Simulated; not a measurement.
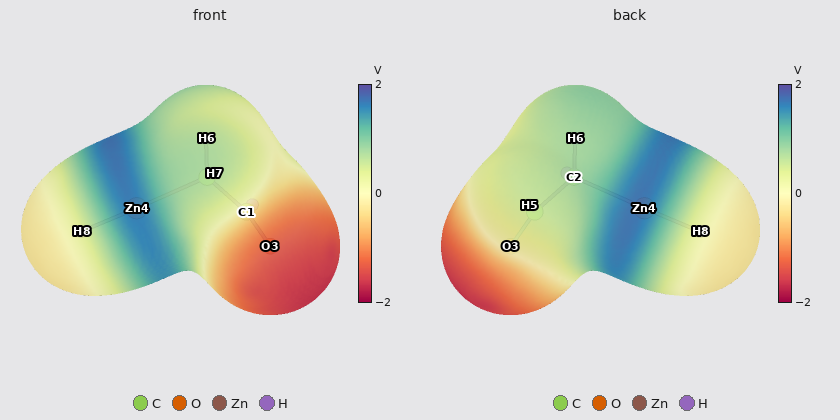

The picture shows: C₂H₄OZn (SMILES O=C[CH2][ZnH]). The molecular electrostatic potential painted on the density surface at 0.001 e/bohr³, seen from the front and from behind; red is negative and blue positive.

Geometry: B3LYP-D3(BJ)/def2-SVP.

Method: isolated molecule in a Gaussian basis; Kohn-Sham density functional theory, functional PBE0.

```yaml
atoms:
  - { symbol: C, position_ang: [-1.9834, 1.0338, 1.2739] }
  - { symbol: C, position_ang: [-1.3558, 2.3340, 0.9408] }
  - { symbol: O, position_ang: [-2.7931, 0.4420, 0.5949] }
  - { symbol: Zn, position_ang: [0.3311, 2.0234, -0.0535] }
  - { symbol: H, position_ang: [-1.6184, 0.5800, 2.2389] }
  - { symbol: H, position_ang: [-1.0979, 2.9079, 1.8462] }
  - { symbol: H, position_ang: [-2.0058, 2.9234, 0.2732] }
  - { symbol: H, position_ang: [1.6460, 1.8189, -0.8344] }
```

Where is the surface potential most negative and most positive?

The most negative region (about −1.7 V, or −39 kcal/mol for a unit charge) lies over O3, the most positive (about +1.7 V, or +39 kcal/mol for a unit charge) over Zn4. O3 is a likely acceptor of a hydrogen bond.

What dipole moment does the calculation give?

Its dipole moment is 3.35 D.

Cost: the run behind this (8 atoms in its input) took 5.7 s of wall time on 2 threads of Arm Neoverse V2. Command: `dft run input.yaml --threads 2 --pin off --max-ram 4350MiB --events-out events.jsonl --progress --plain --runs-dir runs`. The host was shared, so the time is rough. The program was a development build.
